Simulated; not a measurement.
# LuP: crystal structure

LuP in the cubic space group F4̄3m, with a = 6.027 Å. This is the relaxed structure, by LDA.

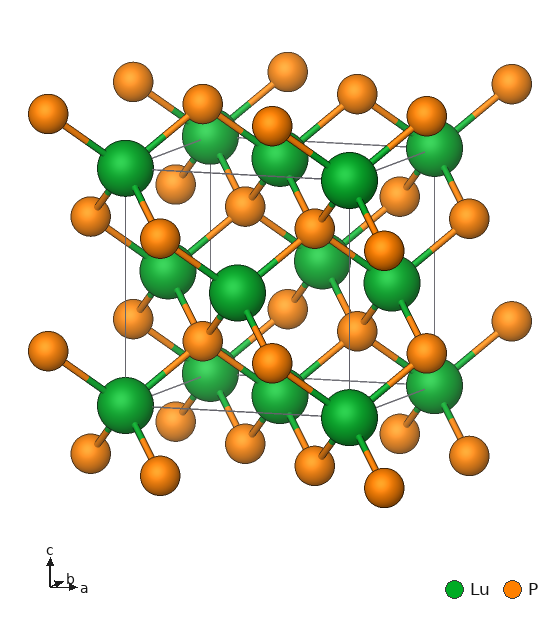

The frame is the conventional cell. Atoms beyond the cell are drawn where they complete the neighbours of those inside.

## Questions

1. How many P atoms surround each Lu, and how are they arranged?
2. And seen from P: to which atoms is it bound?
3. Which formula do these two numbers give?

## Answers

1. Four P, at the corners of a regular tetrahedron, 2.61 Å away.
2. To four Lu.
3. Each Lu has 4 bonds to P and each P has 4 to Lu, so there is 4/4 = 1 P for each Lu: LuP.

The structure was constructed for the calculation and doesn't come from an experiment.

Run time: 1.9 s on 4 threads of Arm Neoverse V2, shared host (cell relaxation, LDA, LuP, 2 atoms, k-mesh 8×8×8, cutoff 420 eV).
